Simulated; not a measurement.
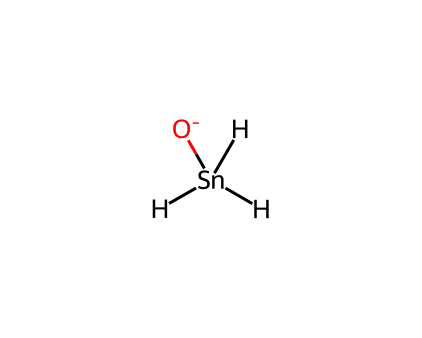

Structural formula above. State: charge −1, singlet. Computed geometry: PBE0-D4/def2-TZVPD optimisation. No frequency run is at hand to confirm it as a minimum.

What does the molecule look like in three dimensions?

Formula H₃OSn⁻. SMILES: `[O-][SnH3]`. The point group is C3v. Coordination: 1 Sn tetrahedral.

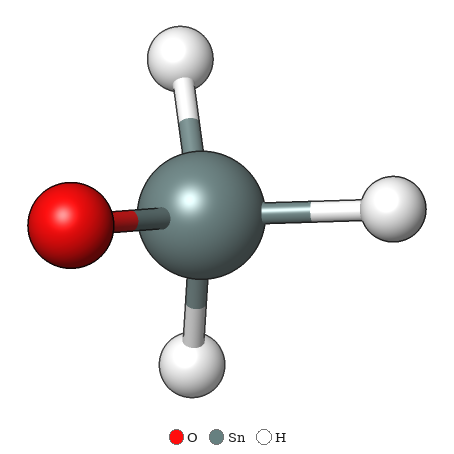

Timing: the PBE0-D4/def2-TZVPD relaxation behind this (5 atoms in its input) took 14 s (wall time) on 2 threads of Arm Neoverse V1. The host was shared with other jobs. The program was a development build.
